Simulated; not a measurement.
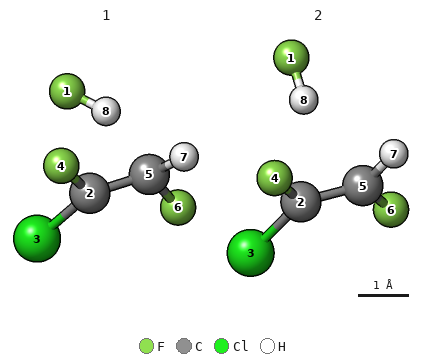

Two geometries of C$_{2}$H$_{2}$ClF$_{3}$ (started from a transition state, displaced along its imaginary mode), drawn at one scale. One is the start of a relaxation, the other its converged end. The picture is a ball-and-stick view, seen face on.

These are results of RKS PBE0-D4/def2-TZVP, not measurements. (force threshold 0.005 eV/Å; at most 200 steps)

### Which geometry has the lower energy?

Structure 2 is the relaxed one. F1 moves most after the best rigid fit: 0.76 Å. By element the largest moves are F 0.76 Å, H 0.41 Å, Cl 0.32 Å, C 0.25 Å. Near-neighbour distances that change, for instance: C5–H8 1.640 → 2.258 Å, F1–H8 0.903 → 0.927 Å, C5–F6 1.344 → 1.325 Å, C2–C5 1.313 → 1.329 Å. Bond angles that change, for instance: C2–C5–H7 118.1° → 122.8°, C2–C5–F6 118.1° → 121.4°. The energy falls by 81.0 kJ/mol in 12 accepted moves (13 points after the start). The largest force component goes from 3.7 to 0.0036 eV/Å. The line search rejected the trial step at point 3 of the run, counted from 0.

Time and hardware: the PBE0-D4/def2-TZVP run behind this (8 atoms in its input) needed 53 s of wall time on 4 threads of virtual AMD Turin. The command was `dft run in.yaml --threads 4 --pin off --events-out ev --progress --plain --max-ram 9574MiB`. The host was shared with other jobs. The program was a development build.
